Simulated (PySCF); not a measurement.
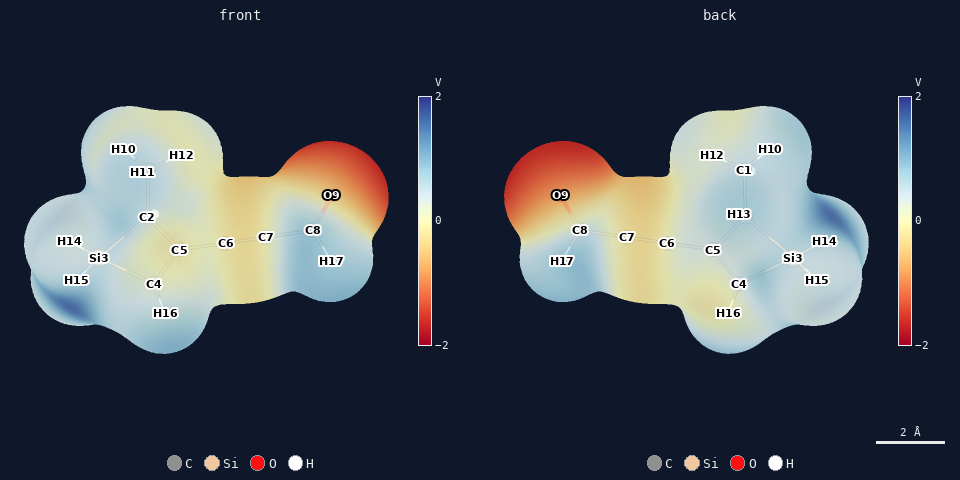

The picture shows: C$_{7}$H$_{8}$OSi. The electrostatic potential painted on the density surface at 0.002 e/bohr³, seen from the front and from behind; the colour scale runs from red (negative) to blue (positive).

Geometry: GFN2-xTB.

Level of theory: PBE0/pcSseg-1, SCF density, gas phase, non-relativistic (PySCF).

```yaml
atoms:
  - { symbol: C, position_ang: [-1.7225, 0.9440, 0.6327] }
  - { symbol: C, position_ang: [-1.0941, 0.0194, -0.3986] }
  - { symbol: Si, position_ang: [-1.7474, -1.7988, -0.5661] }
  - { symbol: C, position_ang: [0.0519, -1.9139, -0.0005] }
  - { symbol: C, position_ang: [0.2305, -0.5763, 0.0440] }
  - { symbol: C, position_ang: [1.3511, 0.1623, 0.4237] }
  - { symbol: C, position_ang: [2.3138, 0.8240, 0.7503] }
  - { symbol: C, position_ang: [3.4437, 1.5966, 1.1271] }
  - { symbol: O, position_ang: [3.4429, 2.7801, 1.3575] }
  - { symbol: H, position_ang: [-2.6981, 1.2861, 0.2930] }
  - { symbol: H, position_ang: [-1.8494, 0.4295, 1.5837] }
  - { symbol: H, position_ang: [-1.0913, 1.8165, 0.7998] }
  - { symbol: H, position_ang: [-0.9792, 0.5662, -1.3381] }
  - { symbol: H, position_ang: [-2.7575, -2.1914, 0.4122] }
  - { symbol: H, position_ang: [-2.0603, -2.2585, -1.9164] }
  - { symbol: H, position_ang: [0.7861, -2.6654, 0.2432] }
  - { symbol: H, position_ang: [4.3728, 0.9915, 1.1920] }
```

Describe the electrostatic potential map.

The most negative region (about −1.6 V) lies over O9, the most positive (about +1.6 V) over Si3. O9 is a likely acceptor of a hydrogen bond.

Run time: the PBE0/pcSseg-1 NMR shielding run behind this (17 atoms in its input) took 37 s of wall time on one thread of Intel Xeon 6975P-C, with a peak memory of 0.89 GiB. The host was shared with other jobs, which can slow a run.
